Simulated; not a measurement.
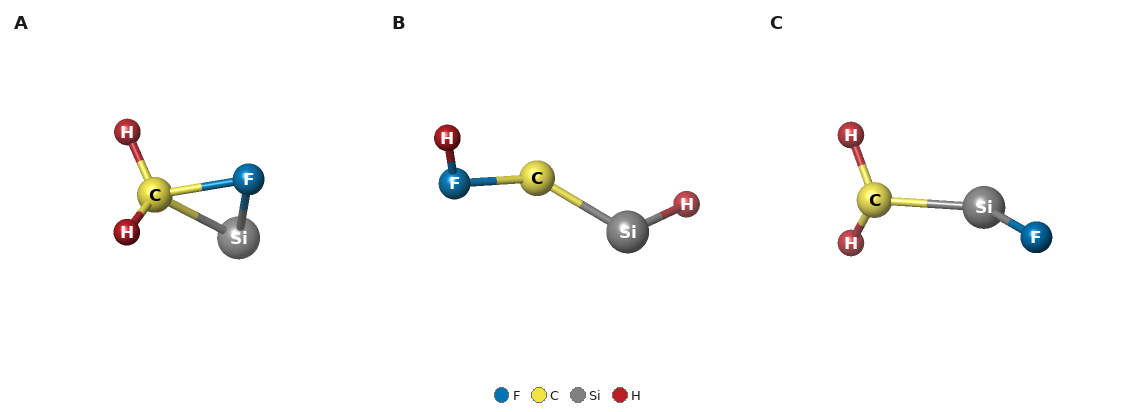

3 stationary structures of one formula. State: charge +1, singlet. Geometries: PBE0-D4/def2-TZVP. Electronic energies: B3LYP-D4/def2-TZVPP, without zero-point energy. No frequency run is at hand to confirm each as a minimum.

Rank them by energy, lowest first.

C is lowest (Cs); A lies 0.136 eV above it (Cs), B lies 5.233 eV above it (C1).

Timing: 3 timed runs behind this (B3LYP-D4/def2-TZVPP; inputs of 5 atoms) needed 1 to 1.3 s of wall time each, on 2 threads of Intel Xeon 6975P-C. The hosts were shared, so the times are rough. The program was a development build.
